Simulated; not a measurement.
# CH5Cl2NSi (SMILES C[Si](N)(Cl)Cl): what the fields show

The calculation's input:

```
crystal:
  periodic: [false, false, false]
  atoms:
    - {symbol: C, position_ang: [-1.356088, -0.419103, 0.098719]}
    - {symbol: Si, position_ang: [0.261260, 0.300193, -0.421395]}
    - {symbol: N, position_ang: [1.517726, -0.165962, 0.620876]}
    - {symbol: Cl, position_ang: [0.804001, -0.341299, -2.290607]}
    - {symbol: Cl, position_ang: [0.016594, 2.347106, -0.559740]}
    - {symbol: H, position_ang: [-1.613951, -0.081524, 1.105953]}
    - {symbol: H, position_ang: [-1.300766, -1.509349, 0.096545]}
    - {symbol: H, position_ang: [-2.150205, -0.100910, -0.578587]}
    - {symbol: H, position_ang: [2.474746, -0.074274, 0.318920]}
    - {symbol: H, position_ang: [1.429782, -0.005976, 1.612317]}
basis:
  gaussian: {orbitals: def2-TZVPP}
hamiltonian: {xc: pbe0, dispersion: d4}
output: {orbitals: {seedname: orbitals}}
```

Command:

```sh
dft run in.yaml --threads 4 --pin off --events-out ev --progress --plain --max-ram 10444MiB
```

Geometry: PBE0-D4/def2-TZVP.

Level of theory: RKS PBE0-D4/def2-TZVPP.

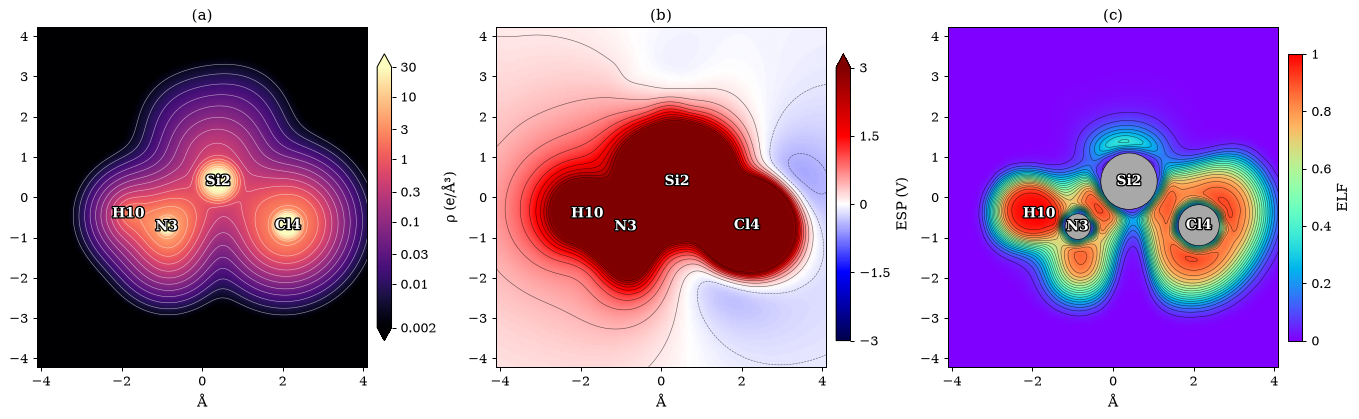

Figure 1. (a) electron density; (b) electrostatic potential; (c) ELF on the plane of atoms N3, Si2 and Cl4. Grey discs cover the atomic cores in the ELF map.

Q: Read the bonding off the picture.

A: The plane passes through Si, N, Cl and H nuclei.
Si–N (1.70 Å): the density is about 1.2 e/Å³ at the midpoint; the ELF peaks at about 0.90 between the atoms, as expected for a polar covalent bond.
Si–Cl (2.05 Å): ρ is about 0.92 e/Å³ halfway; the ELF peaks at about 0.90 between the atoms; a shared but strongly polarised pair.
N–H (1.01 Å): ρ is about 2.9 e/Å³ halfway; the ELF climbs to about 1 towards the hydrogen, as it does in any bond to H (an ordinary covalent bond to hydrogen).
The ELF also peaks beside Cl4, away from the bonds: lone-pair regions.
In this plane, outside the dense part of the molecule, the potential is most negative (−0.5 V) near Cl4.

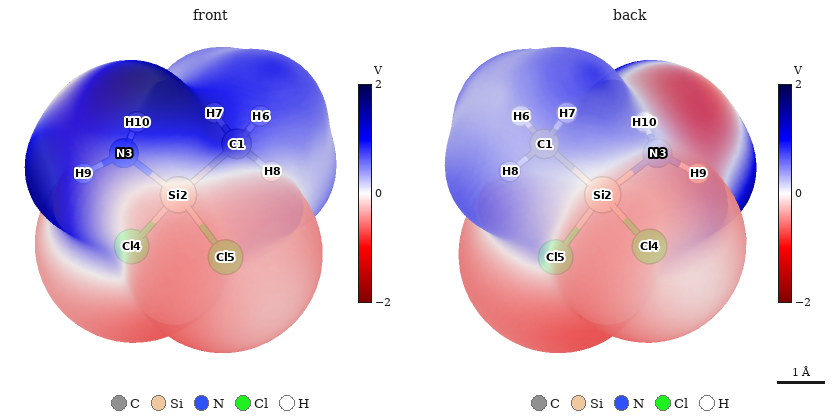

Figure 2. The electrostatic potential painted on the density surface at 0.001 e/bohr³, seen from the front and from behind; red is negative and blue positive.

Q: Where is the surface potential most negative and most positive?

A: The most negative region (about −0.7 V) lies over N3, Cl4 and Cl5, the most positive (about +1.7 V) over H10.

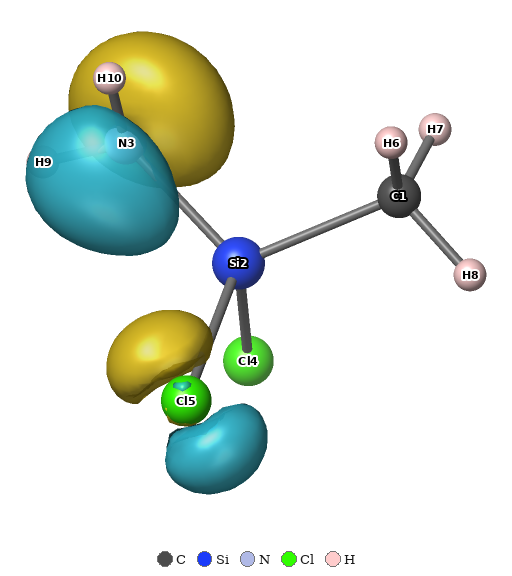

Figure 3. The HOMO at ±0.2 Å⁻³ᐟ² (yellow and cyan are the two phases), seen at a tilt.

Q: Where does this orbital lie, and at what energy?

A: By Hirshfeld shares it lies mainly on N3 (about 60 %), Cl5 (about 20 %) and Si2 (about 10 %). Its energy is −8.03 eV.

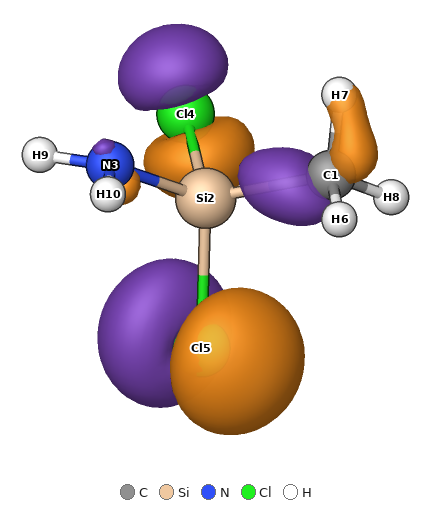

Figure 4. The HOMO−1 at ±0.15 Å⁻³ᐟ² (orange and purple are the two phases), seen from one side.

Q: Describe this orbital and give its energy.

A: By Hirshfeld shares it lies mainly on Cl5 (about 60 %), Cl4 (about 20 %), Si2 (about 5 %) and C1 (about 5 %). Its energy is −8.87 eV.

The PBE0-D4/def2-TZVPP single point behind this (10 atoms in its input) took 4.2 s (wall time) on 4 threads of Arm Neoverse V1. The host was shared, and the program was a development build.
